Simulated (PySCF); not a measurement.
C$_{4}$H$_{6}$GeS: NMR shielding calculation

- system: C$_{4}$H$_{6}$GeS
- method: GIAO X3LYP/pcSseg-1 NMR shielding, non-relativistic, gas phase (PySCF 2.14.0)

The geometry comes from this level: GFN2-xTB. Figures and captions count atoms from 1; the log counts them from 0 in places.

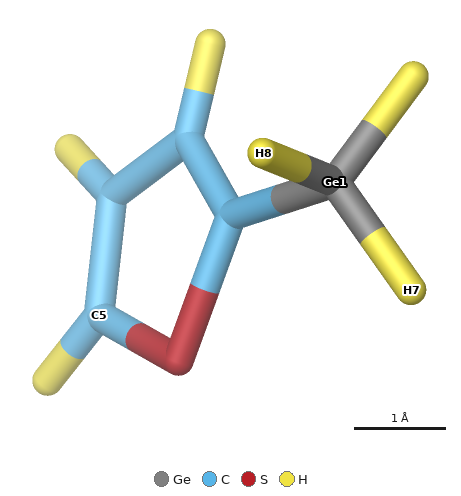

*The structure as given in the input (stick view, seen at a tilt; atoms are numbered from 1 in the order of the input). Sticks mark near contacts.*

Bond lengths as drawn: C–C 1.36 to 1.41 Å, C–Ge 1.93 Å, C–H 1.07 to 1.08 Å, C–S 1.72 to 1.73 Å and Ge–H 1.49 Å.

Input:
```
{"job": {"kind": "nmr", "xc": "X3LYP", "basis": "pcSseg-1", "pop": true}, "charge": 0, "multiplicity": 1}
Ge     2.247913    -0.070436    -0.247590
C      0.320151    -0.021894    -0.160264
C     -0.493494     0.193047     0.912671
C     -1.867489     0.132274     0.597527
C     -2.084633    -0.127960    -0.716776
S     -0.616946    -0.303891    -1.587747
H      2.701518     0.412227    -1.582610
H      2.762513    -1.459189    -0.048654
H      2.817453     0.797631     0.824025
H     -0.112144     0.394310     1.899988
H     -2.654524     0.277261     1.316664
H     -3.019121    -0.224064    -1.233259
```

The first line tells a small driver script what to run in PySCF; the rest is the geometry in Å.

Run on 1 CPU thread, shared host.

Command:
```bash
OMP_NUM_THREADS=1 python <driver script> task.json out
```

What the program printed:
```
coarse grid: 49288 points
cycle   1  E = -2630.7214877962  dE =  3.099e-01  |g| = 9.458e-01  |ddm| = 3.591e+00
cycle   2  E = -2630.6573513771  dE =  6.414e-02  |g| = 1.040e+00  |ddm| = 1.137e+00
cycle   3  E = -2630.7858822312  dE = -1.285e-01  |g| = 1.857e-01  |ddm| = 8.891e-01
cycle   4  E = -2630.7943692847  dE = -8.487e-03  |g| = 8.020e-02  |ddm| = 2.980e-01
cycle   5  E = -2630.7958550774  dE = -1.486e-03  |g| = 1.236e-02  |ddm| = 8.425e-02
cycle   6  E = -2630.7958884765  dE = -3.340e-05  |g| = 5.164e-03  |ddm| = 1.559e-02
cycle   7  E = -2630.7958945128  dE = -6.036e-06  |g| = 9.914e-04  |ddm| = 4.760e-03
final grid: 101848 points
cycle   8  E = -2630.7958718564  dE =  5.581e-07  |g| = 1.771e-03  |ddm| = 2.549e-03
cycle   9  E = -2630.7958690508  dE =  2.806e-06  |g| = 3.665e-03  |ddm| = 4.789e-03
cycle  10  E = -2630.7958726745  dE = -3.624e-06  |g| = 2.161e-04  |ddm| = 3.388e-03
cycle  11  E = -2630.7958726849  dE = -1.034e-08  |g| = 3.732e-05  |ddm| = 2.235e-04
cycle  12  E = -2630.7958726851  dE = -2.578e-10  |g| = 8.658e-06  |ddm| = 3.814e-05
```

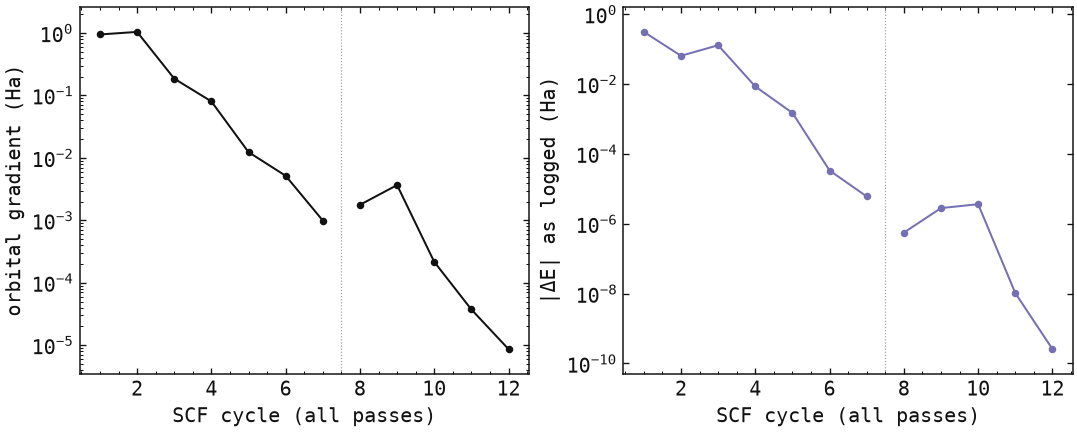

*Convergence of the self-consistent field: orbital gradient and size of the energy change against the SCF cycle. The dotted line marks the change from a coarse to the final integration grid.*

The first 7 cycles use a coarse grid, the final grid takes over at cycle 8, and the field converges after 12 cycles in all.

```
converged SCF energy = -2630.7958726851

GIAO shielding tensors (ppm)
atom      isotropic    diamagn.    paramagn.     s11        s22        s33       span
  0 Ge    1552.843    2752.880   -1200.037   1485.239   1515.497   1657.794    172.554
  1 C       42.578     263.478    -220.900    -36.880     20.108    144.506    181.387
  2 C       41.314     250.698    -209.384    -50.513     36.458    137.995    188.508
  3 C       50.009     252.592    -202.583    -34.245     37.757    146.516    180.762
  4 C       40.240     260.779    -220.539    -51.786     34.539    137.966    189.752
  5 S      217.958    1057.870    -839.912     43.723    253.036    357.114    313.391
  6 H       27.692      28.359      -0.667     20.120     23.868     39.088     18.968
  7 H       27.560      28.304      -0.743     21.041     22.283     39.358     18.317
  8 H       27.615      28.602      -0.987     20.406     23.105     39.334     18.928
  9 H       24.450      32.340      -7.889     20.620     23.809     28.922      8.302
 10 H       24.596      30.665      -6.069     21.561     24.959     27.268      5.707
 11 H       24.423      30.864      -6.441     21.753     23.862     27.654      5.901
```

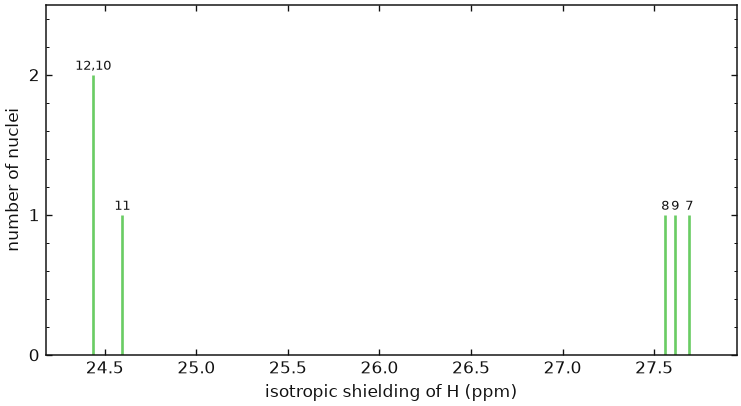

*Isotropic shieldings of the hydrogen nuclei in this fixed geometry, labelled by atom number; shielding grows to the right, so chemical shift grows to the left.*

The least shielded is H12 (24.4 ppm), the most shielded H7 (27.7 ppm).

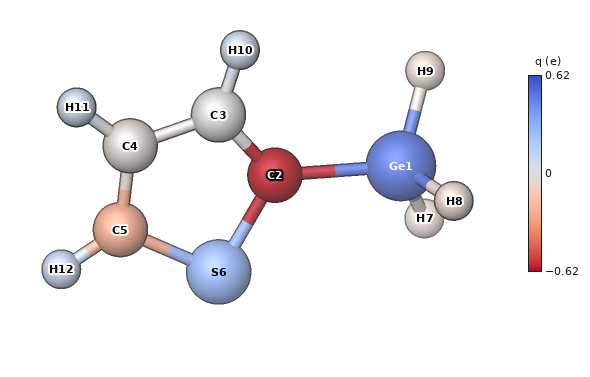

*Mulliken charges, as the colour of each atom (ball-and-stick view, seen at a tilt; atoms are numbered from 1 in the order of the input; Mulliken charges depend strongly on the basis).*

By element: Ge +0.50, C −0.59 to 0.00, S +0.27 and H −0.05 to +0.10 e.

Summary:

| quantity | value |
| --- | --- |
| outcome | converged |
| total energy | −2630.795873 hartree |
| HOMO | −6.74 eV |
| LUMO | −0.72 eV |
| dipole moment | 0.70 D |
| isotropic shielding, Ge | 1552.8 ppm |
| isotropic shielding, C | 40.2 to 50.0 ppm |
| isotropic shielding, S | 218.0 ppm |
| isotropic shielding, H | 24.4 to 27.7 ppm |
| wall time | 19 s |
| peak memory | 0.73 GiB |

Notes:

Settings chosen away from the usual ones: X3LYP/pcSseg-1. Spin–orbit coupling is left out, which matters for the heavy atoms.

Hardware used: one thread of Arm Neoverse V1. The machine was shared with other jobs.
